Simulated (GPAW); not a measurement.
# graphene, current along zigzag, 2 cells wide; a K atom over a ring: current against bias, fitted and tested on a withheld row

System: graphene, current along zigzag, 2 cells wide; a K atom over a ring, 96 C and 1 K in the cell. Cell as run: a = 8.522, b = 12.000, c = 29.520 Å, angles 90.0, 90.0, 90.0°, 97 atoms. From the study “The basis that the transmission of graphene, current along zigzag, 2 cells wide; a K atom over a ring needs”.

Method: GPAW LCAO, PAW setups; Landauer transmission from Green's functions with principal layers (ASE), zero bias; GPAW LCAO, PAW setups; Landauer transmission from Green's functions with principal layers (ASE), zero bias (GPAW 26.7.0). Settings shared by all rows: szp(dzp) basis, PBE, grid spacing 0.2 Å, smearing width 0.1 eV, energies (-1.5, 1.5, 0.075) eV, broadening 0.001 eV, 5×1×2 SCF mesh, 9 k-points along the leads, period 7.38 Å, temperature 77 K, collinear spin, repeats 2, starting moments on C, summing to 1.5 μB. The geometry was built from estimated bond lengths and not relaxed, so the numbers describe this model structure. The currents use the zero-bias T(E) throughout, which holds only while the bias is small against the distance to the nearest feature. One magnetic start was tried; another order may lie lower.

Current through one cell, from the zero-bias transmission. not self-consistent under bias; the bias window is split evenly.

The table, with one value held back:

```
bias (V)  current (μA)
     0.1          1.79
     0.2          3.62
     0.5             ?
       1         24.51
     1.5         46.53
       2         75.42
```

Choose a law, fit it, and give the withheld current (bias = 0.5 V).

**Law.** With a transmission fixed at zero bias and a window split evenly, the current is odd in the bias: the first term is the conductance and the next ones follow the change of the transmission across the window. In symbols, I = c1 V + c3 V³ + c5 V⁵, with current in μA.

**Fit.** Least squares on 5 rows gives c1 = 18.1496, c3 = 6.8006 and c5 = -0.47773.

```
bias (V)  computed     fit  computed − fit
     0.1      1.79   1.822          -0.032
     0.2      3.62   3.684          -0.064
       1     24.51  24.472           0.038
     1.5     46.53  46.549          -0.019
       2     75.42  75.417           0.003
```

In this fit the linear term is a conductance of 0.234 G₀ (G₀ = 77.48 μS).

**Prediction.** At bias = 0.5 V the law predicts 9.910 μA. The computed value is 9.76 μA, 0.150 below the prediction. The row lies between fitted rows, so this is an interpolation. The miss is 4 times the rms residual of the fit, 0.037.

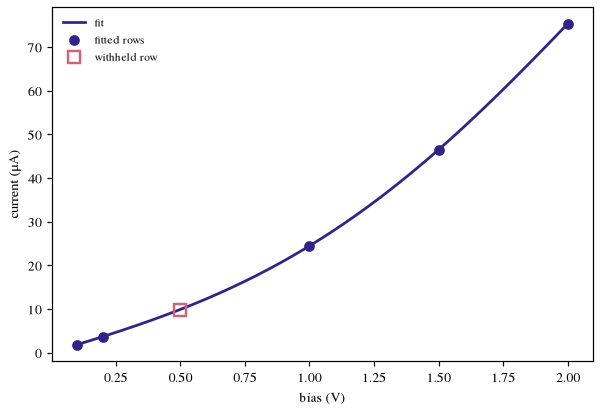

The rows, the fitted law and the withheld row.

Cost of the run (GPAW, transmission, PBE, LCAO, spin-polarised, KC96, 97 atoms, k-mesh 5×1×2, basis szp(dzp), transverse mesh 15×1): 35 min of wall time on 1 thread of Arm Neoverse V2, shared host.

[Logs are printed without paths, hosts, clocks, repeated set-up lines and the standing remarks that a program may print on its own settings, such as how far it seeks lower states.]

[Hosts, paths, dates, database ids (printed as entryN), source tags and the programs' standing remarks are cut or masked in the printed files.]
